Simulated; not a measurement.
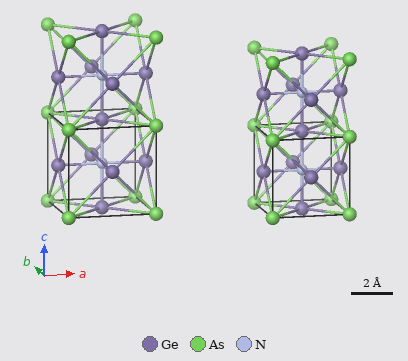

Two geometries of solid Ge3AsN (a generated structure, set up in Pm-3m) (coarse preliminary run), drawn at one scale. One is the start of a relaxation, the other its converged end. A ball-and-stick model of the cell of the calculation, repeated 1 × 1 × 2 with one cell outlined, seen slightly off an axis.

The calculation used DFT PBE, scalar-relativistic, plane waves, PAW. Set-up: plane-wave cutoff 420 eV; k-point mesh 6 × 6 × 6; occupations gaussian; smearing width 0.1 eV; no spin polarisation; cell and atoms relaxed; force threshold 0.05 eV/Å; at most 80 steps.

Q: Which geometry has the lower energy?

A: The left one is the relaxed one. The energy falls by 3.942 eV per cell of the calculation in 6 accepted moves (8 points after the start). All forces vanish by symmetry, so only the cell relaxes. Pressure: 63.70 GPa at the start and 0.01 GPa at the end. At 2 points the geometry stayed and the basis and grid were re-selected for the new cell (energy shift of 0.179 eV per cell of the calculation at most each time). The atoms keep their places relative to the cell (all moves are under 0.005 Å). The drawn cell changes as follows: a = b = c 3.912 → 4.446 Å (+13.6 %); the volume changes by +46.8 %. Some distances before and after: As–Ge 2.766 → 3.144 Å, Ge–N 1.956 → 2.223 Å. The space group stays Pm-3m (No. 221). The run took of the order of 30 core-seconds on a shared host.
